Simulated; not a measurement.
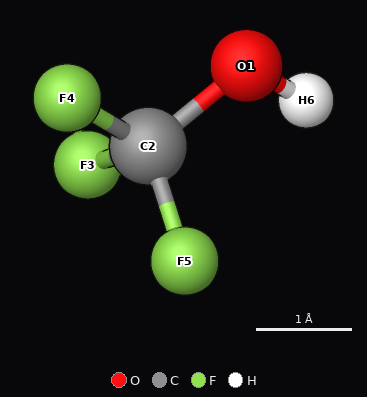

Fig. 1: The structure as given in the input (ball-and-stick view, seen at a tilt; atoms are numbered from 1 in the order of the input). Bond lengths as drawn: C–F 1.32 to 1.34 Å, C–O 1.34 Å and H–O 0.96 Å.

## CHF3O: one change and its effect

System: CHF3O.
Method of run 1: RKS PBE0-D4/def2-TZVPP.

The geometry comes from this level: PBE0-D4/def2-TZVP. Text and figures count atoms from 1; the logs count them from 0 in places.

**Input, run 1**
```yaml
crystal:
  periodic: [false, false, false]
  atoms:
    - {symbol: O, position_ang: [-0.272565, 0.227670, 1.031365]}
    - {symbol: C, position_ang: [0.125212, -0.213316, -0.170611]}
    - {symbol: F, position_ang: [-0.888477, -0.292342, -1.043321]}
    - {symbol: F, position_ang: [0.648614, -1.415566, -0.023827]}
    - {symbol: F, position_ang: [1.044262, 0.587690, -0.726628]}
    - {symbol: H, position_ang: [-0.657046, 1.105854, 0.933021]}
basis:
  gaussian: {orbitals: def2-TZVPP}
hamiltonian: {xc: pbe0, dispersion: d4}
output: {orbitals: {seedname: orbitals}}
```

Hardware: 2 CPU threads, shared host.

**Output (run 1)**
```
Functional definition: PBE0
  parameter a = 0.25
  parameter kappa = 0.804
  parameter beta = 0.06672455060314922
  exchange = (1 - a)*pbe_x(kappa = kappa, mu = beta*pi^2/3) + a*exact_x
  correlation = pbe_c(beta = beta)
858 factors; their error is unknown
mean field evaluation 1: about -11241.1558 eV, gradient 5.6e1 eV
mean field evaluation 2: about -11237.4954 eV, gradient 7.5e1 eV
mean field evaluation 4: about -11245.4010 eV, gradient 1.8e0 eV
mean field evaluation 8: about -11245.4418 eV, gradient 2.9e-2 eV
mean field -11245.44180548 eV, -413.2623639173 hartree, gradient 1.9e-5 eV, S^2 0.000000; 0 other end points of the search recorded, 0 dependent functions left out
reference -11245.44182045 eV, -413.2623644672 hartree; 21, 21 occupied and 148, 148 virtual orbitals, 858 factors
Total energy: -11245.50295614 eV, -413.2646111624 hartree
```

The input of run 2 differs as follows (lines with − go, lines with + come):
```diff
-  gaussian: {orbitals: def2-TZVPP}
+  gaussian: {orbitals: def2-SVP}
```

Predict how the results change.

The total energy of run 2 is 313.3 kcal/mol higher, which measures the change of settings and not a stability. The HOMO goes from −10.57 to −10.38 eV. The LUMO goes from 0.70 to 1.40 eV. The basis functions go from 169 to 75.

**Output (run 2)**
```
Functional definition: PBE0
  parameter a = 0.25
  parameter kappa = 0.804
  parameter beta = 0.06672455060314922
  exchange = (1 - a)*pbe_x(kappa = kappa, mu = beta*pi^2/3) + a*exact_x
  correlation = pbe_c(beta = beta)
803 factors; their error is unknown
mean field evaluation 1: about -11227.8650 eV, gradient 5.1e1 eV
mean field evaluation 2: about -11224.8990 eV, gradient 6.7e1 eV
mean field evaluation 4: about -11231.8378 eV, gradient 1.2e0 eV
mean field evaluation 8: about -11231.8569 eV, gradient 1.2e-2 eV
mean field -11231.85691987 eV, -412.7631285793 hartree, gradient 1.9e-5 eV, S^2 0.000000; 0 other end points of the search recorded, 0 dependent functions left out
reference -11231.85693037 eV, -412.7631289651 hartree; 21, 21 occupied and 54, 54 virtual orbitals, 803 factors
Total energy: -11231.91806606 eV, -412.7653756603 hartree
```

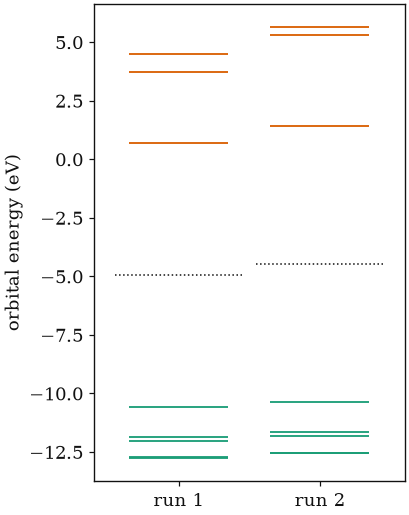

Fig. 2: The five highest filled and three lowest empty orbital energies of the two runs; the dotted lines part filled from empty levels. The HOMO–LUMO gap is 11.27 eV in run 1 and 11.78 eV in run 2.

**The two runs side by side**

| quantity | run 1 | run 2 |
| --- | --- | --- |
| outcome | converged | converged |
| total energy (hartree) | −413.264611 | −412.765376 |
| HOMO (eV) | −10.57 | −10.38 |
| LUMO (eV) | 0.70 | 1.40 |
| basis functions | 169 | 75 |
| wall time (shared host) | 1.6 s | 0.7 s |
